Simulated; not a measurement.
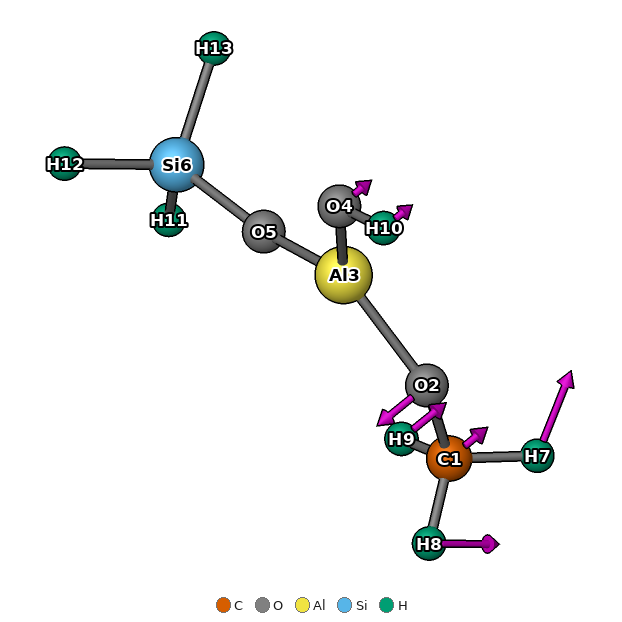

The arrows show one normal mode. Harmonic vibrations computed with RKS PBE0-D4/def2-TZVP at a stationary point of the same level.

### What kind of motion is it?

A torsion or out-of-plane motion in which bond lengths and bond angles hardly change.

### At what wavenumber does it lie?

106 cm⁻¹; it is mode 6 of 33 counted from the lowest.

The PBE0-D4/def2-TZVP vibrational analysis behind this took 93 s of wall time on one NVIDIA H100 GPU, with 2 threads of AMD EPYC 7R13. Shared host and GPU; development build.
